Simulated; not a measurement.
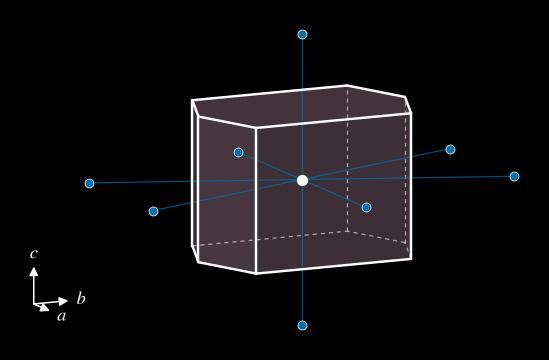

Crystal: PrGa, the input geometry of an electronic-structure calculation (not necessarily at equilibrium). The Wigner–Seitz cell of the crystal's lattice, with lines to the lattice points that define its faces. The drawing is computed from the coordinates (standard cell, symmetry found to 0.002 Å).

a = 4.346 Å, b = 11.484 Å, c = 4.282 Å, α = 90.00°, β = 90.00°, γ = 90.00°; lattice centring C.

Q: Which of Fedorov's five parallelohedra is it?

A: A hexagonal prism: 8 faces (6 with 4 edges, 2 with 6 edges), 18 edges, 12 vertices. Its volume is that of the primitive cell, 106.9 Å³.

Q: Which lattice vectors do the faces bisect?

A:
| example | length (Å) | faces | edges of each | area (Å²) |
| --- | --- | --- | --- | --- |
| c | 4.28 | 2 | 6 | 25.0 |
| a | 4.35 | 2 | 4 | 21.1 |
| 1/2 a + 1/2 b | 6.14 | 4 | 4 | 9.9 |

Run time: the PBE+U single point behind this (4 atoms in its input) was stopped at its time limit after 16 min of wall time on 2 threads (processor not recorded). The program was a development build.
